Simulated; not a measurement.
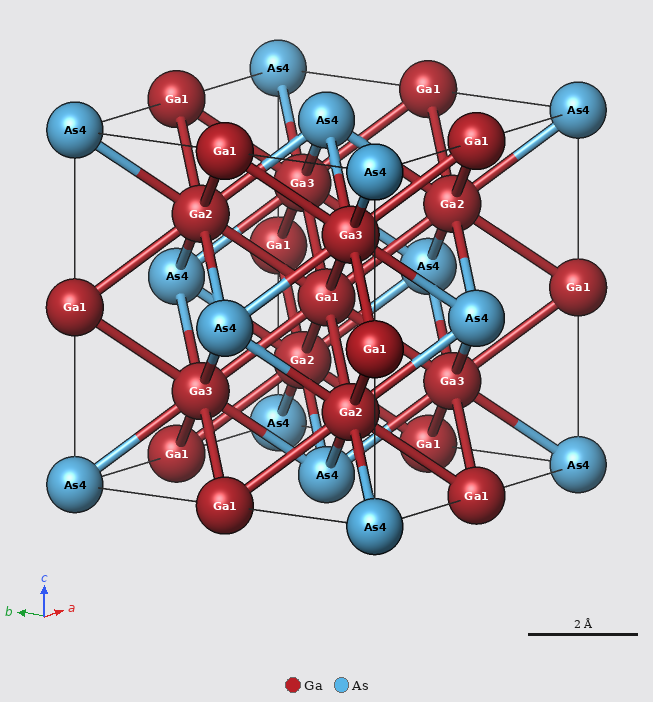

Figure 1. The input geometry (ball-and-stick view of the cell 4 times as large as that of the calculation, set on its symmetry axes, seen at an oblique angle; atoms are numbered from 1 in the order of the input). Near neighbours in the crystal (not all of them lie inside the picture): Ga has 8 Ga at 2.89 Å; Ga has 4 As at 2.89 Å and 4 Ga at 2.89 Å; As has 8 Ga at 2.89 Å.

Ga₃As: single-point calculation

System: Ga₃As (4 atoms in the cell).
Method: DFT, r2SCAN, plane waves, PAW, no spin polarisation.

The structure was made by swapping elements on the sites of another compound; it need not be a known phase. Figures and captions count atoms from 1; the log counts them from 0 in places.

Input:
```yaml
crystal:
  lattice:
    - [0.0, 3.3396669088, 3.3396669088]
    - [3.3396669088, 0.0, 3.3396669088]
    - [3.3396669088, 3.3396669088, 0.0]
  atoms:
    - { symbol: Ga, position: [0.5, 0.5, 0.5] }
    - { symbol: Ga, position: [0.25, 0.25, 0.25] }
    - { symbol: Ga, position: [0.75, 0.75, 0.75] }
    - { symbol: As, position: [0.0, 0.0, 0.0] }
basis:
  ecutwfc: 500
kpoints:
  mp_grid: { grid: [12, 12, 12] }
hamiltonian:
  xc: r2scan
scf:
  occupations: { method: gaussian, width: 0.1 }
  initial_density: { chi_scale: 0.3 }
output:
  forces: true
  eigenvalues: true
  stress: true
```

Command:
```bash
dft run input.yaml --threads 1 --pin off --max-ram 3072MiB --backend cpu --events-out ev --progress --plain --runs-dir out
```

Log:
```
Engine: dft, x86_64-unknown-linux-gnu
Pseudopotentials: kind: paw
Pseudopotential: Ga, paw, valence charge 13, recommended cutoff 500 eV (meta_gga), Ga.paw
Pseudopotential: As, paw, valence charge 15, recommended cutoff 500 eV (meta_gga), As.paw
Functional definition: r2SCAN
  parameter k0 = 0.174
  parameter k1 = 0.065
  parameter a1 = 4.9479
  exchange = r2scan_x(k0 = k0, k1 = k1, a1 = a1)
  correlation = r2scan_c
Crystal: 4 atoms, lattice volume = 74.497 Å³
Basis set: ecut = 500 eV, 1917 PW (Γ), exchange–correlation on 144×144×144 points (64 copies of the dense FFT grid, shifted against one another)
Bands: 33, of which v1, the nominal top of the filled ones, is band 27 counted from 1 (26 counted from 0)
Symmetry: 48 space group operations
Space group: Fm-3m (ITA 225), of the structure as read, at distance tolerance 4.2e-5 Å
k-points: 72 of 1728
Non-local potential: Ga, projectors of the file, l = 0: 2, l = 1: 2, l = 2: 3, l = 3: 1
Non-local potential: As, projectors of the file, l = 0: 2, l = 1: 2, l = 2: 3, l = 3: 1
PAW form: soft (Blöchl's): semilocal exchange-correlation on the pseudo side does not see the compensation charge
PAW frozen core: Ga, regenerated for the run's functional (the file was generated under x = pbe(κ = 0.804, μ = 0.2195149727645171), c = pbe(β = 0.06672455060314922))
PAW frozen core: As, regenerated for the run's functional (the file was generated under x = pbe(κ = 0.804, μ = 0.2195149727645171), c = pbe(β = 0.06672455060314922))
PAW one-centre angular grid: Ga, 590 points (default); XC on 160 Gauss nodes
PAW one-centre angular grid: As, 590 points (default); XC on 160 Gauss nodes
Initial density: superposition of atomic densities (chi_scale 0.3, normalization cell, long waves kept (reshape's long-wave potential 0.00 eV rms))
Initial wavefunctions: pseudopotential atomic-orbital guess
Functional: x = r2scan, c = r2scan; τ floored in thin density (d = 2e-4 eV/Å³)
SCF iter   1: F=—  HF=-16236.948058 eV  |F-HF|=—  |Δ(HF+E_count)|=         —  Δρ=7.10e-2  dr2=7.47e0  dr2_τ=1.87e-2  ethr=3.10e-3  ⟨swp⟩=5.6  Hψ=8660  notcnv=0
preconditioner: auto → Kerker (q_TF=auto, 2.586 Å⁻¹)  [metal: Δε(μ)=0.035 eV  Ē_g=20.160 eV  σ=0.100 eV  W_gap=0.19  n_scr=14 (ndim 8)  ℏωp=31.6 eV  f_vac=0.000  D(μ)=1.67/eV (n_scr^D=14)]
SCF iter   2: F=—  HF=-16235.218931 eV  |F-HF|=—  |Δ(HF+E_count)|=    1.73e0  Δρ=3.61e-2  dr2=2.23e0  dr2_τ=3.01e-3  ethr=3.10e-3  ⟨swp⟩=2.8  Hψ=5408  notcnv=0  defer=84
SCF iter   3: F=—  HF=-16234.515736 eV  |F-HF|=—  |Δ(HF+E_count)|=   7.03e-1  Δρ=1.66e-2  dr2=3.08e-1  dr2_τ=1.53e-3  ethr=3.10e-3  ⟨swp⟩=3.5  Hψ=4712  notcnv=0  defer=85
SCF iter   4: F=—  HF=-16234.370808 eV  |F-HF|=—  |Δ(HF+E_count)|=   1.45e-1  Δρ=4.37e-3  dr2=6.11e-3  dr2_τ=5.17e-5  ethr=5.70e-4  ⟨swp⟩=2.5  Hψ=4702  notcnv=0  defer=83
SCF iter   5: F=—  HF=-16234.374048 eV  |F-HF|=—  |Δ(HF+E_count)|=   3.24e-3  Δρ=7.70e-4  dr2=2.76e-4  dr2_τ=1.42e-5  ethr=1.13e-5  ⟨swp⟩=2.0  Hψ=4663  notcnv=0  defer=84
SCF iter   6: F=—  HF=-16234.373178 eV  |F-HF|=—  |Δ(HF+E_count)|=   8.70e-4  Δρ=3.11e-4  dr2=4.33e-5  dr2_τ=2.12e-6  ethr=5.11e-7  ⟨swp⟩=2.0  Hψ=4255  notcnv=0  defer=84
SCF iter   7: F=—  HF=-16234.373216 eV  |F-HF|=—  |Δ(HF+E_count)|=   3.80e-5  Δρ=8.12e-5  dr2=5.47e-6  dr2_τ=1.18e-7  ethr=8.02e-8  ⟨swp⟩=2.0  Hψ=3919  notcnv=0  defer=84
SCF iter   8: F=—  HF=-16234.373220 eV  |F-HF|=—  |Δ(HF+E_count)|=   3.66e-6  Δρ=2.47e-5  dr2=4.23e-7  dr2_τ=1.42e-8  ethr=1.01e-8  ⟨swp⟩=2.0  Hψ=3883  notcnv=0  defer=84
SCF iter   9: F=—  HF=-16234.373220 eV  |F-HF|=—  |Δ(HF+E_count)|=   4.04e-7  Δρ=1.66e-5  dr2=2.02e-7  dr2_τ=1.74e-9  ethr=1.85e-10  ⟨swp⟩=9.0  Hψ=12111  notcnv=0
SCF iter  10: F=-16234.373220 eV  HF=-16234.373220 eV  |F-HF|=1.76e-8  |Δ(HF+E_count)|=   1.51e-7  Δρ=5.82e-6  dr2=2.47e-8  dr2_τ=1.16e-10  ethr=1.85e-10  ⟨swp⟩=4.9  Hψ=9117  notcnv=0
SCF 1 converged in 10 iterations: F = -16234.373220 eV  dr2 = 2.47e-8
  greatest PAW one-centre occupation: 0.999 electrons in one spin orbital (limit 2), on the As atom at site 3 (counted from 0), in its partial waves of l = 2
```

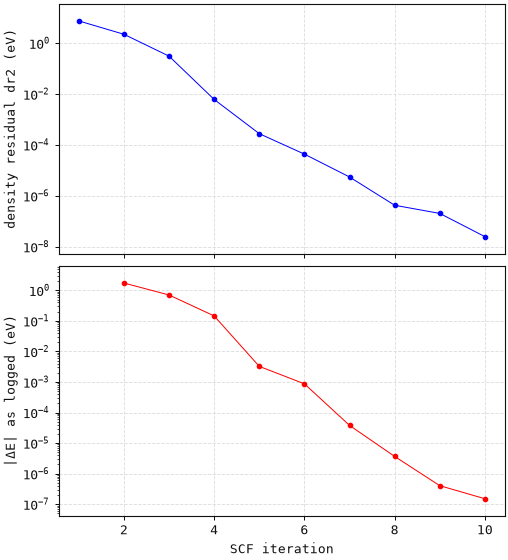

Figure 2. Convergence of the self-consistent field: density residual dr2 and size of the energy change against the SCF iteration. The residual falls at every step.

```
SCF converged after 10 iterations
Free energy (F): -16234.373220 eV
Harris-Foulkes:  -16234.373220 eV  (|F-HF|=1.76e-8)
Internal energy: -16234.363195 eV  (E = F + TS)
E sigma→0 (E₀):  -16234.368207 eV
Entropy (-TS):   -0.010025 eV (-2.506 meV/atom)
Fermi energy:    10.679835 eV
--- Per-component energies (eV) ---
  E_band       = -335.690597
  E_kinetic    = 444.703659
  E_local      = -6775.452479  (includes V_loc(G=0)·N_el)
  E_nonlocal   = 601.369118
  E_hartree    = 3337.927885
  E_xc         = -261.672877
  E_vxc        = -264.480618  (∫ρ·V_xc dr)
  E_paw        = -7846.424785  (= ΣΔE_a)
  E_vpaw       = -1032.425747  (= ΣTr[D̂ρ^β])
  E_aug_tail   = -0.000126  (compensation charges beyond the density's cutoff)
  E_vtau       = 14.746685  (kinetic-family band-sum trace: ∫τ·v_τ [+ j·A + Jᵃ·Aᵃ] dr)
  E_ewald      = -5731.396972
  E_core_change = -3.416617  (= ΣΔE_core)
  E_smearing   = -0.010025  (= −TS)
  E_closure    = 0.000000  (closes the sum)
  Σ components = -16234.373220   (vs F -16234.373220, Δ=0.00e0)
--- Forces (eV/Å), atoms counted from 1 ---
  atom   1  Ga     0.00000000    -0.00000000     0.00000000
  atom   2  Ga     0.00000000     0.00000000     0.00000000
  atom   3  Ga     0.00000000     0.00000000     0.00000000
  atom   4  As     0.00000000    -0.00000000     0.00000000
  max |Σ_I F_I| component: 1.16e-17 eV/Å
--- Stress (GPa, compression-positive) ---
       -0.040990       0.000000      -0.000000
        0.000000      -0.040990      -0.000000
        0.000000       0.000000      -0.040990
  P = ⅓ Tr σ = -0.0410 GPa (-0.410 kbar)
--- Band table (eV; the first three rows and the last of 72) ---
  k-point 0: bands = ["-26.2489", "-26.2489", "-26.2489", "-26.2452", "-26.2452", "-5.0176", "-5.0176", "-4.9691", "-4.9691", "-4.9691", "-4.9435", "-4.9435", "-4.9435", "-4.7832", "-4.7832", "-4.7805", "-4.7805", "-4.7542", "-4.7542", "-4.7542", "-2.9662", "4.2476", "8.2575", "8.2581", "8.2581", "8.2581", "10.1864", "10.1864", "10.1864", "11.3866", "11.6229", "11.6229", "11.6229"]
  k-point 1: bands = ["-26.2489", "-26.2489", "-26.2489", "-26.2452", "-26.2452", "-5.0145", "-5.0145", "-4.9842", "-4.9758", "-4.9758", "-4.9356", "-4.9356", "-4.9247", "-4.7876", "-4.7876", "-4.7815", "-4.7815", "-4.7606", "-4.7521", "-4.7521", "-2.9034", "4.0940", "7.5979", "8.1482", "8.1482", "8.4371", "10.2591", "10.3249", "10.3249", "11.1912", "11.5239", "11.5239", "12.8102"]
  k-point 2: bands = ["-26.2489", "-26.2488", "-26.2488", "-26.2452", "-26.2452", "-5.0060", "-5.0060", "-5.0025", "-4.9862", "-4.9862", "-4.9214", "-4.9214", "-4.8954", "-4.7991", "-4.7991", "-4.7841", "-4.7841", "-4.7793", "-4.7478", "-4.7478", "-2.7176", "3.6438", "6.6837", "7.9266", "7.9266", "8.9379", "9.4161", "10.3571", "10.3571", "11.6407", "11.6407", "12.6405", "14.3451"]
  k-point 71: bands = ["-26.2488", "-26.2488", "-26.2486", "-26.2452", "-26.2451", "-5.0249", "-5.0116", "-5.0070", "-5.0070", "-4.9446", "-4.8988", "-4.8988", "-4.8541", "-4.8383", "-4.8282", "-4.8282", "-4.8109", "-4.7601", "-4.7601", "-4.7122", "-0.9358", "2.9235", "2.9235", "3.1122", "8.8164", "9.2546", "9.9006", "9.9006", "14.2350", "14.2350", "16.2935", "16.7405", "17.4763"]
```

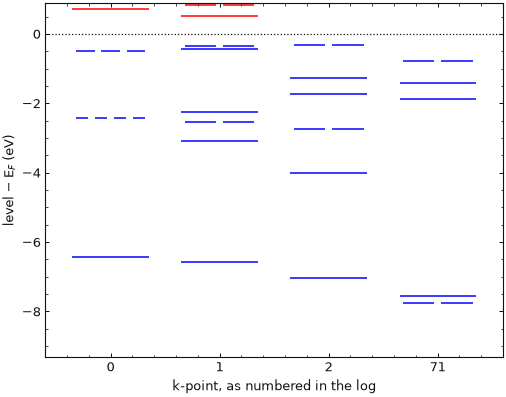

Figure 3. Kohn–Sham levels near the Fermi level (dotted) at the few k-points that the log prints; levels within 0.02 eV of each other stand side by side. The system is metallic on the full mesh.

Summary:

```csv
quantity,value
outcome,converged
space group (tolerance 0.01 Å),Fm-3m (225)
electrons treated,54
free energy,−16234.3732 eV
Fermi energy,10.680 eV
gap on the k-point mesh,none (metallic)
pressure,−0.04 GPa
largest force (length of the vector),under 0.001 eV/Å
hardware,"1 thread of Intel Xeon (Granite Rapids), 32 GiB of memory available, shared host"
wall time,12 s
peak memory,0.68 GiB
```

Notes:

Settings chosen away from the usual ones: scf.initial_density.chi_scale set to 0.3.
